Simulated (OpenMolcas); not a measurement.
**A workflow on C7H9N (m-toluidine)**

We compute the energy (HF/ANO-XS-MB), then the energy (CASSCF(4,4)/ANO-XS-VDZ), then the energy (CASPT2(4,4)/ANO-XS-VDZ) of C7H9N (m-toluidine). 

Program for the calculation: OpenMolcas 26.06.

## 1. Starting point

The species is C7H9N (17 atoms), meant as a singlet with charge 0. SMILES: `Cc1cccc(N)c1`. Geometry: relaxed at GFN2-xTB. This is one conformer, not always the lowest.

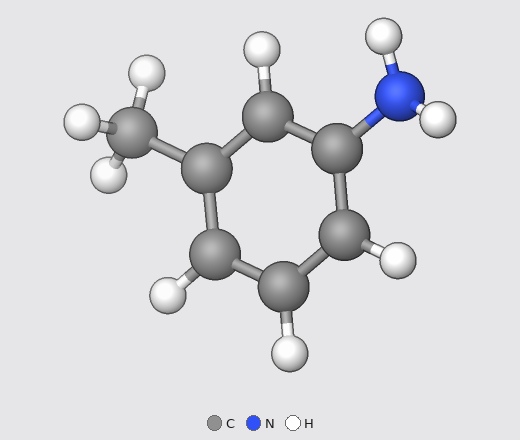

Viewed from a chosen angle; carbon grey, nitrogen blue, hydrogen white.

## 2. The energy at HF/ANO-XS-MB (DKH2) (run 1)

Input file struct.xyz:

```xyz
17

C      1.558910    -1.619710     1.128210
C      0.773700    -0.645910     0.300660
C      1.335990    -0.064650    -0.829450
C      0.612650     0.850950    -1.573310
C     -0.671760     1.198740    -1.205090
C     -1.252720     0.624960    -0.074930
N     -2.563180     0.908000     0.263180
C     -0.514350    -0.293670     0.668960
H      2.258940    -2.176150     0.509330
H      0.899560    -2.321340     1.634040
H      2.131960    -1.086570     1.887910
H      2.340160    -0.329810    -1.125880
H      1.055600     1.300250    -2.450530
H     -1.235180     1.912910    -1.788650
H     -2.826430     0.716720     1.216080
H     -2.941300     1.764030    -0.107860
H     -0.962550    -0.738740     1.547320
```

Input file step1.inp:

```
>>> EXPORT MOLCAS_PRINT=2

&gateway
 coord
 struct.xyz
 basis
 ANO-XS-MB
 group
 NoSym

&seward
 relativistic
 R02E00

&scf
 prorbitals
 0
```

The run is started by

```
$ export MOLCAS_MEM=1860
$ pymolcas step1.inp > step1.log
```

The program printed (excerpt; [...] marks lines left out):

```text
--- Start Module: gateway ---
[...]
--- Stop Module: gateway /rc=_RC_ALL_IS_WELL_ ---
--- Start Module: seward ---
[...]
      Basis functions           49
--- Stop Module: seward /rc=_RC_ALL_IS_WELL_ ---
[...]
--- Start Module: scf ---
[...]
       Convergence after  12 Iterations
[...]
::    Total SCF energy                               -324.1011248895
[...]
      Total spin, S                                     0.0000000000
[...]
      Total electronic charge=   58.000000
      Total            charge=   -0.000000
[...]
      Dipole Moment (debye):
      Origin of the operator (angstrom)=   -0.1219    0.1154   -0.1308
                   X= -1.3573E+00               Y=  1.0556E+00               Z=  1.3544E+00           Total=  2.1888E+00
      Quadrupole Moment (debye*angstrom):
[...]
--- Stop Module: scf /rc=_RC_ALL_IS_WELL_ ---
[...]
```

Wall time 2.8 s (1 thread of Arm Neoverse V1, shared host); peak memory 0.38 GiB.

## 3. A single-point energy at CASSCF(4,4)/ANO-XS-VDZ (DKH2, RICD fitting) (run 2)

struct.xyz is that of step 2.

Input file step2.input:

```
&GATEWAY
 Coord=struct.xyz
 Basis=ANO-XS-MB
 Group=NoSym

&SEWARD
 Relativistic=R02E00

&RASSCF
 FileOrb=$CurrDir/step1.ScfOrb
 Spin=1
 Nactel=4 0 0
 Inactive=27
 Ras2=4
 OrbListing=Nothing
>>> COPY $Project.RunFile RUNFIL1
>>> COPY $Project.RasOrb INPORB

&GATEWAY
 Coord=struct.xyz
 Basis=ANO-XS-VDZ
 Group=NoSym
 RICD

&SEWARD
 Relativistic=R02E00
>>> COPY $Project.RunFile RUNFIL2

&EXPBAS

&RASSCF
 FileOrb=$Project.ExpOrb
 Spin=1
 Nactel=4 0 0
 Inactive=27
 Ras2=4
 OrbListing=Nothing
 OrbAppear=Compact
```

The run is started by

```
$ export MOLCAS_MEM=1860
$ pymolcas step2.input > step2.log
```

The program printed (excerpt; [...] marks lines left out):

```text
--- Start Module: gateway ---
[...]
--- Stop Module: gateway /rc=_RC_ALL_IS_WELL_ ---
[...]
      Basis functions           49
[...]
      Number of active orbitals                  4
[...]
      Spin quantum number                      0.0
[...]
      Active orbitals                            4
[...]
      Number of CSFs                            20
[...]
      Number of root(s) required                 1
[...]
      Convergence after 24 iterations
[...]
      printout of CI-coefficients larger than  0.05 for root  1
      energy=    -324.141816
      conf/sym  1111     Coeff  Weight
             1  2200  -0.96631 0.93376
             6  2020   0.11619 0.01350
             7  20ud   0.05954 0.00355
             8  2002   0.07196 0.00518
             9  ud20  -0.06531 0.00427
            11  ud02   0.07175 0.00515
[...]
      Natural orbitals and occupation numbers for root  1
      sym 1:   1.934804   1.930530   0.069354   0.065312
      ************************************************************************************************************************
      *                                                    Final results                                                     *
[...]
::    RASSCF root number  1 Total energy:   -324.14181582
[...]
      Basis functions           90
[...]
--- Start Module: expbas ---
[...]
--- Stop Module: expbas /rc=_RC_ALL_IS_WELL_ ---
--- Start Module: rasscf ---
[...]
      Convergence after 18 iterations
[...]
      Natural orbitals and occupation numbers for root  1
      sym 1:   1.938130   1.936077   0.064688   0.061105
      ************************************************************************************************************************
      *                                                    Final results                                                     *
[...]
::    RASSCF root number  1 Total energy:   -324.81996777
[...]
      Total electronic charge=   58.000000
      Total            charge=   -0.000000
[...]
      Dipole Moment (debye):
      Origin of the operator (angstrom)=   -0.1219    0.1154   -0.1308
                   X= -4.1958E-01               Y=  9.7826E-01               Z=  1.2071E+00           Total=  1.6094E+00
      Quadrupole Moment (debye*angstrom):
[...]
--- Stop Module: rasscf /rc=_RC_ALL_IS_WELL_ ---
[...]
```

Run time: 9 s. Hardware: 1 thread of Arm Neoverse V1, shared host; peak memory 0.38 GiB.

## 4. The energy at CASPT2(4,4)/ANO-XS-VDZ (DKH2, RICD fitting, ipea shift 0.25 Eh, pt2 variant SS) (run 3)

struct.xyz is that of step 3.

Input file step3.inp:

```
&GATEWAY
 Coord = struct.xyz
 Basis = ANO-XS-VDZ
 Group = NoSym
 RICD

&SEWARD
 Relativistic = R02E00

&RASSCF
 FileOrb = $CurrDir/step2.RasOrb
 Spin = 1
 Nactel = 4 0 0
 Inactive = 27
 Ras2 = 4
 OrbListing = Nothing
 OrbAppear = Compact

&CASPT2
 Imaginary = 0.2
```

The run is started by

```
$ export MOLCAS_MEM=1860
$ pymolcas step3.inp > step3.log
```

The program printed (excerpt; [...] marks lines left out):

```text
--- Start Module: gateway ---
[...]
--- Stop Module: gateway /rc=_RC_ALL_IS_WELL_ ---
[...]
      Basis functions           90
[...]
--- Start Module: rasscf ---
[...]
      Number of active orbitals                  4
[...]
      Spin quantum number                      0.0
[...]
      Active orbitals                            4
[...]
      Number of CSFs                            20
[...]
      Number of root(s) required                 1
[...]
      Convergence after  4 iterations
[...]
      printout of CI-coefficients larger than  0.05 for root  1
      energy=    -324.819968
      conf/sym  1111     Coeff  Weight
             1  2200  -0.96852 0.93803
             6  2020   0.12346 0.01524
             8  2002   0.05355 0.00287
             9  ud20  -0.05632 0.00317
            10  udud   0.06239 0.00389
            11  ud02   0.06152 0.00379
[...]
      Natural orbitals and occupation numbers for root  1
      sym 1:   1.938130   1.936077   0.064688   0.061104
      ************************************************************************************************************************
      *                                                    Final results                                                     *
[...]
::    RASSCF root number  1 Total energy:   -324.81996777
[...]
      Total electronic charge=   58.000000
      Total            charge=   -0.000000
[...]
      Dipole Moment (debye):
      Origin of the operator (angstrom)=   -0.1219    0.1154   -0.1308
                   X= -4.1957E-01               Y=  9.7826E-01               Z=  1.2071E+00           Total=  1.6094E+00
      Quadrupole Moment (debye*angstrom):
[...]
--- Stop Module: rasscf /rc=_RC_ALL_IS_WELL_ ---
[...]
--- Start Module: caspt2 ---
[...]
      E2 (Variational):          -0.6620498505
      Total energy:            -325.4820176229
[...]
      Reference weight:           0.79724
[...]
::    CASPT2 Root  1     Total energy:   -325.48201762
[...]
--- Stop Module: caspt2 /rc=_RC_ALL_IS_WELL_ ---
[...]
```

Wall time 5.1 s (1 thread of Arm Neoverse V1, shared host); peak memory 0.084 GiB.

## 5. What came out

```
                                                     quantity          value
                            run 1, HF/ANO-XS-MB: total energy  -324.10112 Eh
                           run 1, HF/ANO-XS-MB: dipole moment         2.19 D
                             run 1, HF/ANO-XS-MB: HOMO energy      -10.11 eV
                             run 1, HF/ANO-XS-MB: LUMO energy        1.95 eV
                           run 1, HF/ANO-XS-MB: HOMO–LUMO gap       12.06 eV
                  run 2, CASSCF(4,4)/ANO-XS-VDZ: total energy  -324.81997 Eh
run 2, CASSCF(4,4)/ANO-XS-VDZ: dipole moment (CASSCF density)         1.61 D
                  run 3, CASPT2(4,4)/ANO-XS-VDZ: total energy  -325.48202 Eh
run 3, CASPT2(4,4)/ANO-XS-VDZ: dipole moment (CASSCF density)         1.61 D
```

Mulliken charges (run 1, HF/ANO-XS-MB) run from -0.73 on C1 to +0.27 on H13; they depend strongly on the basis. Mulliken charges (run 2, CASSCF(4,4)/ANO-XS-VDZ) run from -0.82 on N7 to +0.38 on C6.
